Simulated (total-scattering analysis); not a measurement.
# G(r) of zinc-blende InAs

Zinc-blende InAs at 200 K, in a periodic box of 64 atoms; ab initio molecular dynamics, DFT, PBEsol, plane waves, PAW, Langevin thermostat, no spin, fixed volume, run in the unnamed code. The density is 5.58 g/cm³, the mean pressure 0.9 GPa. All curves are averages over 0.9 ps.

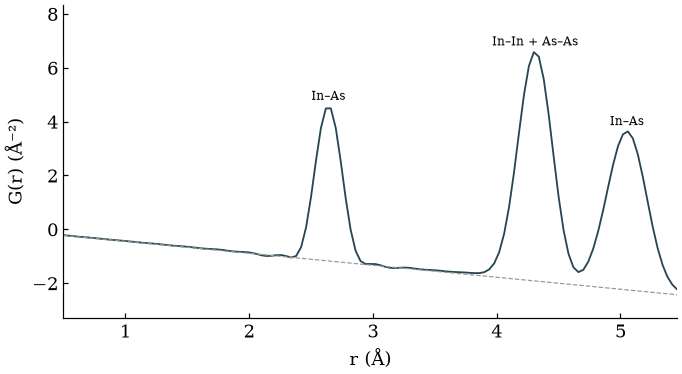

Here the peak at 2.64 Å comes mainly from In–As pairs, that at 4.31 Å from In–In and As–As pairs together and that at 5.05 Å from In–As pairs. The dashed line is −4πρ₀r, with 0.0354 atoms per Å³; G(r) runs along it at small r, where there are no pairs. The curve includes the broadening of a measurement up to Q = 25 Å⁻¹ with a Lorch window. It is the one for X-rays.

Unless a measurement is named, the values are calculated.

Run time: 1.8 h on 4 threads of Arm Neoverse V1, shared host (unnamed code, dynamics stopped short of 393 steps, PBEsol, InAs, 64 atoms, k-mesh 1×1×1, cutoff 340 eV).
